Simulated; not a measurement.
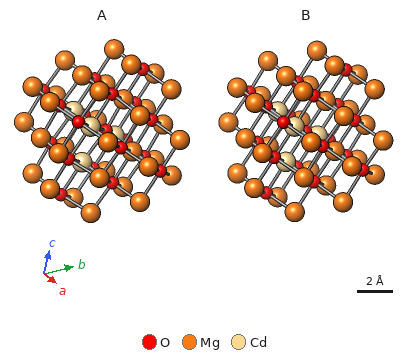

Two geometries of solid O$_{64}$Mg$_{60}$Cd$_{4}$ (a generated structure, set up in P1), drawn at one scale. One is the start of a relaxation, the other its converged end. A ball-and-stick model of the atoms within 5.0 Å of the atom that moves most (axes of the cell of the calculation (origin shifted)), seen slightly off an axis.

The calculation used DFT, PBEsol, PAW, plane waves. Settings: plane-wave cutoff 420 eV; k-point mesh 1 × 1 × 1; mesh shifted by (0.5, 0.5, 0.5); no spin polarisation; cell relaxed at fixed shape; force threshold 0.03 eV/Å; at most 80 steps.

> Which geometry has the lower energy?

Structure A is the relaxed one. An O atom moves most relative to the cell: 0.26 Å along +b. By element the largest moves are O 0.26 Å, Mg 0.12 Å, Cd 0.06 Å. Cell: a = b = c 12.001 → 12.029 Å (+0.2 %). Volume +0.7 %. Near-neighbour distances that change, for instance: Cd–O 2.081 → 2.310 Å, Cd–O 2.047 → 2.238 Å, Cd–O 2.094 → 2.265 Å, Cd–O 2.084 → 2.238 Å. Among the angles between lasting bonds that change: Mg–O–Mg 88.4° → 97.8°, Cd–O–Cd 91.7° → 82.3°, Cd–O–Cd 177.6° → 168.6°. The space group (tolerance 0.01 Å) goes from P1 (No. 1) to Imm2 (No. 44). The energy falls by 4.704 eV per cell of the calculation in 6 geometry steps. Largest force component: 3.6 eV/Å at the start, 0.006 eV/Å at the end. The pressure goes from 3.09 to 0.00 GPa. The run took 11 s on 1 × NVIDIA GB300 Max-Q with 8 threads of Arm Neoverse-V2, peak memory 2.2 GiB.
